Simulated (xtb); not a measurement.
Geometry relaxation of C₃H₇GeN (part 1 of 3)

C₃H₇GeN, SMILES C=[CH][GeH2][CH]=N, computed with GFN2-xTB, ALPB solvent thf (xtb 6.7.1).

The geometry was optimised with GFN2-xTB.

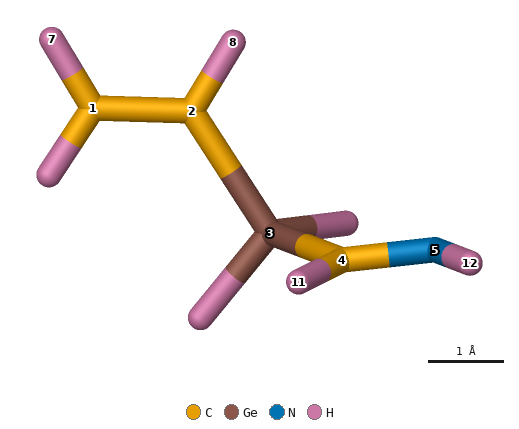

*The input geometry (stick view, seen at a tilt; atoms are numbered from 1 in the order of the input). Sticks mark near contacts.*

## Input file (input.xyz)
```
12
C3H7GeN
C     -1.805303    -1.446039     0.708150
C     -0.771663    -1.187200    -0.075884
Ge     0.788016    -0.140045     0.458809
C      0.828583     1.554658    -0.542377
N      1.723354     1.706356    -1.409658
H     -1.837080    -1.098586     1.729254
H     -2.659205    -2.017333     0.375072
H     -0.775346    -1.553650    -1.095572
H      0.684155     0.151396     1.932355
H      2.062951    -0.866948     0.176187
H      0.055236     2.308539    -0.330828
H      1.706303     2.588862    -1.925488
```

## File .CHRG
```
0
```

## File .UHF
```
0
```

## File detailed.inp
```
$gbsa
   gbsagrid=extreme
$end
```

Hardware: 1 thread of Intel Xeon @ 2.50GHz (Skylake/Cascade Lake), 189 GiB of memory available, shared host.

Launch command:
```bash
xtb input.xyz --input detailed.inp --gfn 2 --alpb thf --opt > xtb.out 2> xtb.err
```

## Output
```
* xtb version 6.7.1
   ID    Z sym.   atoms
    1    6 C      1, 2, 4
    2   32 Ge     3
    3    7 N      5
    4    1 H      6-12

           -------------------------------------------------
          |                Calculation Setup                |
           -------------------------------------------------

          program call               : xtb input.xyz --input detailed.inp --gfn 2 --alpb thf --opt
          coordinate file            : input.xyz
          omp threads                :                     1

           -------------------------------------------------
          |                 G F N 2 - x T B                 |
           -------------------------------------------------

      * Hamiltonian:
        H0-scaling (s, p, d)           1.850000    2.230000    2.230000
        zeta-weighting                 0.500000
      * Dispersion:
        s8                             2.700000
        a1                             0.520000
        a2                             5.000000
        s9                             5.000000
      * Repulsion:
        kExp                           1.500000    1.000000
        rExp                           1.000000
      * Coulomb:
        alpha                          2.000000
        third order                    shell-resolved
        anisotropic                    true
        a3                             3.000000
        a5                             4.000000
        cn-shift                       1.200000
        cn-exp                         4.000000
        max-rad                        5.000000

      * Solvation model:               ALPB
        Solvent                        thf
        Parameter file                 internal GFN2-xTB/ALPB
        Dielectric constant                7.6000E+00
        Reference state                gsolv [1 M gas/solution]
        Free energy shift                  5.3248E-03 Eh       3.3414E+00 kcal/mol
        Temperature                        2.9815E+02 K
        Density                            8.8300E-01 kg/L
        Solvent mass                       7.2106E+01 g/mol
        Interaction kernel             P16
        Born radius scaling (c1)           1.7311E+00
        Born radii integrator          GBOBC
        Born offset                        0.0000E+00 a0       0.0000E+00 AA
        H-bond correction              true
        Ion screening                  false
        Surface tension                    1.0000E-05 Eh       1.5569E+01 dyn/cm
        Grid points                              5810 per atom

          ...................................................
          :                      SETUP                      :
          :.................................................:
          :  # basis functions                  33          :
          :  # atomic orbitals                  32          :
          :  # shells                           18          :
          :  # electrons                        28          :
          :  max. iterations                   250          :
          :  Hamiltonian                  GFN2-xTB          :
          :  restarted?                      false          :
          :  GBSA solvation                   true          :
          :  PC potential                    false          :
          :  electronic temp.          300.0000000     K    :
          :  accuracy                    1.0000000          :
          :  -> integral cutoff          0.2500000E+02      :
          :  -> integral neglect         0.1000000E-07      :
          :  -> SCF convergence          0.1000000E-05 Eh   :
          :  -> wf. convergence          0.1000000E-03 e    :
          :  Broyden damping             0.4000000          :
          :  net charge                          0          :
          :  unpaired electrons                  0          :
          ...................................................

 iter      E             dE          RMSdq      gap      omega  full diag
   1    -14.7376018 -0.147376E+02  0.580E+00    3.50       0.0  T
   2    -14.7303753  0.722652E-02  0.714E+00    3.30       1.0  T
   3    -14.9473156 -0.216940E+00  0.314E+00    3.36       1.0  T
   4    -14.9341716  0.131440E-01  0.210E+00    3.04       1.0  T
   5    -14.9513312 -0.171596E-01  0.640E-01    3.15       1.0  T
   6    -14.9535839 -0.225268E-02  0.283E-01    3.11       1.0  T
   7    -14.9536546 -0.707415E-04  0.142E-01    3.12       1.0  T
   8    -14.9537551 -0.100539E-03  0.371E-02    3.13       1.0  T
   9    -14.9537605 -0.533272E-05  0.213E-02    3.13       1.4  T
  10    -14.9537607 -0.229849E-06  0.900E-03    3.13       3.2  T
  11    -14.9537610 -0.289786E-06  0.149E-03    3.13      19.4  T
  12    -14.9537610 -0.161272E-08  0.333E-04    3.13      86.7  T
  13    -14.9537610 -0.537987E-10  0.934E-05    3.13     309.2  T

   *** convergence criteria satisfied after 13 iterations ***

         #    Occupation            Energy/Eh            Energy/eV
      -------------------------------------------------------------
         1        2.0000           -0.6433397             -17.5062
       ...           ...                  ...                  ...
         8        2.0000           -0.4747910             -12.9197
         9        2.0000           -0.4621043             -12.5745
        10        2.0000           -0.4449658             -12.1081
        11        2.0000           -0.4344443             -11.8218
        12        2.0000           -0.4193416             -11.4109
        13        2.0000           -0.4092062             -11.1351
        14        2.0000           -0.3722553             -10.1296 (HOMO)
        15                         -0.2572770              -7.0009 (LUMO)
        16                         -0.2244592              -6.1078
        17                         -0.1029677              -2.8019
        18                         -0.0831079              -2.2615
        19                         -0.0782710              -2.1299
       ...                                ...                  ...
        32                          1.0959100              29.8212
      -------------------------------------------------------------
                  HL-Gap            0.1149784 Eh            3.1287 eV
             Fermi-level           -0.3147662 Eh           -8.5652 eV

 SCC (total)                   0 d,  0 h,  0 min,  0.023 sec
 SCC setup                      ...        0 min,  0.005 sec ( 23.875%)
 Dispersion                     ...        0 min,  0.000 sec (  0.427%)
 classical contributions        ...        0 min,  0.000 sec (  0.097%)
 integral evaluation            ...        0 min,  0.002 sec ( 10.708%)
 iterations                     ...        0 min,  0.009 sec ( 40.561%)
 molecular gradient             ...        0 min,  0.005 sec ( 23.062%)
 printout                       ...        0 min,  0.000 sec (  1.133%)

         :::::::::::::::::::::::::::::::::::::::::::::::::::::
         ::                     SUMMARY                     ::
         :::::::::::::::::::::::::::::::::::::::::::::::::::::
         :: total energy             -14.741800936632 Eh    ::
         :: total w/o Gsasa/hb       -14.731624518941 Eh    ::
         :: gradient norm              0.003098530661 Eh/a0 ::
         :: HOMO-LUMO gap              3.128720659350 eV    ::
         ::.................................................::
         :: SCC energy               -14.953753610314 Eh    ::
         :: -> isotropic ES            0.008696269997 Eh    ::
         :: -> anisotropic ES          0.002525998551 Eh    ::
         :: -> anisotropic XC          0.017030592351 Eh    ::
         :: -> dispersion             -0.006752266854 Eh    ::
         :: -> Gsolv                  -0.010874091294 Eh    ::
         ::    -> Gelec               -0.000697673603 Eh    ::
         ::    -> Gsasa               -0.013962583759 Eh    ::
         ::    -> Ghb                 -0.001538649376 Eh    ::
         ::    -> Gshift               0.005324815444 Eh    ::
         :: repulsion energy           0.211952673682 Eh    ::
         :: add. restraining           0.000000000000 Eh    ::
         :: total charge              -0.000000000000 e     ::
         :::::::::::::::::::::::::::::::::::::::::::::::::::::

      -----------------------------------------------------------
     |                   =====================                   |
     |                        A N C O P T                        |
     |                   =====================                   |
     |               Approximate Normal Coordinate               |
     |                Rational Function Optimizer                |
      -----------------------------------------------------------
      -----------------------------------------------------------
     |                   =====================                   |
     |                        A N C O P T                        |
     |                   =====================                   |
     |               Approximate Normal Coordinate               |
     |                Rational Function Optimizer                |
      -----------------------------------------------------------

          ...................................................
          :                      SETUP                      :
          :.................................................:
          :   optimization level            normal          :
          :   max. optcycles                   200          :
          :   ANC micro-cycles                  20          :
          :   degrees of freedom                30          :
          :.................................................:
          :   RF solver                   davidson          :
          :   write xtbopt.log                true          :
          :   linear?                        false          :
          :   energy convergence         0.5000000E-05 Eh   :
          :   grad. convergence          0.1000000E-02 Eh/α :
          :   maxmium RF displ.          1.0000000          :
          :   Hlow (freq-cutoff)         0.1000000E-01      :
          :   Hmax (freq-cutoff)         5.0000000          :
          :   S6 in model hess.         20.0000000          :
          ...................................................

generating ANC from exact Hessian ...
Using Lindh-Hessian (1995)
 Shifting diagonal of input Hessian by    8.8263212648908608E-003
 Lowest  eigenvalues of input Hessian
    0.000000    0.000000    0.000000    0.000000    0.000000    0.000000
    0.010000    0.010546    0.011380    0.014729    0.015992    0.016677
    0.020650    0.022961    0.024206    0.028023    0.037879    0.049187
 Highest eigenvalues
    0.875066    0.977515    1.202374    1.364752    1.844677    1.961150

........................................................................
.............................. CYCLE    1 ..............................
........................................................................

 iter      E             dE          RMSdq      gap      omega  full diag
   1    -14.9537610 -0.149538E+02  0.185E-05    3.13       0.0  T
   2    -14.9537610 -0.108358E-12  0.161E-05    3.13    1792.8  T
   3    -14.9537610 -0.508038E-12  0.780E-06    3.13    3702.3  T
     SCC iter.                  ...        0 min,  0.003 sec
     gradient                   ...        0 min,  0.005 sec
 * total energy  :   -14.7418009 Eh     change       -0.2554401E-11 Eh
   gradient norm :     0.0030986 Eh/α   predicted     0.0000000E+00 (-100.00%)
   displ. norm   :     0.0292384 α      lambda       -0.3451018E-04
   maximum displ.:     0.0225010 α      in ANC's #9, #12, #8, ...

........................................................................
.............................. CYCLE    2 ..............................
........................................................................

 iter      E             dE          RMSdq      gap      omega  full diag
   1    -14.9530542 -0.149531E+02  0.820E-02    3.12       0.0  T
   2    -14.9530551 -0.879391E-06  0.372E-02    3.12       1.0  T
   3    -14.9530525  0.261524E-05  0.360E-02    3.12       1.0  T
   4    -14.9530559 -0.345469E-05  0.616E-03    3.12       4.7  T
   5    -14.9530559 -0.119704E-07  0.462E-03    3.12       6.2  T
   6    -14.9530559 -0.247533E-07  0.331E-03    3.12       8.7  T
   7    -14.9530560 -0.178221E-07  0.345E-04    3.12      83.6  T
   8    -14.9530560 -0.307336E-09  0.131E-04    3.12     220.7  T
     SCC iter.                  ...        0 min,  0.006 sec
     gradient                   ...        0 min,  0.006 sec
 * total energy  :   -14.7418185 Eh     change       -0.1759162E-04 Eh
   gradient norm :     0.0010698 Eh/α   predicted    -0.1726809E-04 (  -1.84%)
   displ. norm   :     0.0382637 α      lambda       -0.1334750E-04
   maximum displ.:     0.0179518 α      in ANC's #5, #8, #2, ...

........................................................................
.............................. CYCLE    3 ..............................
........................................................................

 iter      E             dE          RMSdq      gap      omega  full diag
   1    -14.9524416 -0.149524E+02  0.768E-02    3.12       0.0  T
   2    -14.9524421 -0.517639E-06  0.455E-02    3.12       1.0  T
   3    -14.9524413  0.884091E-06  0.143E-02    3.12       2.0  T
   4    -14.9524424 -0.111879E-05  0.426E-03    3.12       6.8  T
   5    -14.9524424 -0.129311E-07  0.114E-03    3.12      25.4  T
   6    -14.9524424 -0.387987E-08  0.594E-04    3.12      48.6  T
   7    -14.9524424 -0.170248E-09  0.525E-04    3.12      55.0  T
     SCC iter.                  ...        0 min,  0.005 sec
     gradient                   ...        0 min,  0.005 sec
 * total energy  :   -14.7418173 Eh     change        0.1213051E-05 Eh
   gradient norm :     0.0018341 Eh/α   predicted    -0.6678107E-05 (-650.52%)
   displ. norm   :     0.0190038 α      lambda       -0.1134898E-04
   maximum displ.:     0.0118135 α      in ANC's #7, #6, #8, ...

........................................................................
.............................. CYCLE    4 ..............................
........................................................................

 iter      E             dE          RMSdq      gap      omega  full diag
   1    -14.9528348 -0.149528E+02  0.795E-02    3.12       0.0  T
   2    -14.9528349 -0.123887E-06  0.472E-02    3.12       1.0  T
   3    -14.9528347  0.182159E-06  0.664E-03    3.12       4.4  T
   4    -14.9528349 -0.220450E-06  0.181E-03    3.12      15.9  T
   5    -14.9528350 -0.793265E-08  0.936E-04    3.12      30.9  T
   6    -14.9528350 -0.259535E-08  0.563E-04    3.12      51.3  T
     SCC iter.                  ...        0 min,  0.005 sec
     gradient                   ...        0 min,  0.005 sec
 * total energy  :   -14.7418251 Eh     change       -0.7766442E-05 Eh
   gradient norm :     0.0004501 Eh/α   predicted    -0.5676674E-05 ( -26.91%)
   displ. norm   :     0.0089358 α      lambda       -0.1400455E-05
   maximum displ.:     0.0037721 α      in ANC's #7, #5, #11, ...

........................................................................
.............................. CYCLE    5 ..............................
........................................................................

 iter      E             dE          RMSdq      gap      omega  full diag
   1    -14.9530194 -0.149530E+02  0.267E-02    3.12       0.0  T
   2    -14.9530194 -0.136211E-07  0.153E-02    3.12       1.9  T
   3    -14.9530192  0.168803E-06  0.604E-03    3.12       4.8  T
   4    -14.9530194 -0.186903E-06  0.723E-04    3.12      39.9  T
   5    -14.9530194 -0.239359E-09  0.428E-04    3.12      67.4  T
     SCC iter.                  ...        0 min,  0.004 sec
     gradient                   ...        0 min,  0.006 sec
 * total energy  :   -14.7418254 Eh     change       -0.3118872E-06 Eh
   gradient norm :     0.0003704 Eh/α   predicted    -0.6992935E-06 ( 124.21%)
   displ. norm   :     0.0058451 α      lambda       -0.7753837E-06
   maximum displ.:     0.0038003 α      in ANC's #11, #2, #4, ...

   *** GEOMETRY OPTIMIZATION CONVERGED AFTER 5 ITERATIONS ***

------------------------------------------------------------------------
 total energy gain   :        -0.0000245 Eh       -0.0153 kcal/mol
 total RMSD          :         0.0154157 a0        0.0082 Å
 total power (kW/mol):        -0.0128423 (step)   -0.6666 (real)
------------------------------------------------------------------------
```

Timing: the xtb run behind this (12 atoms in its input) took 0.21 s of wall time on one thread of Intel Xeon at 2.5 GHz (Skylake/Cascade Lake). The machine was shared with other jobs.
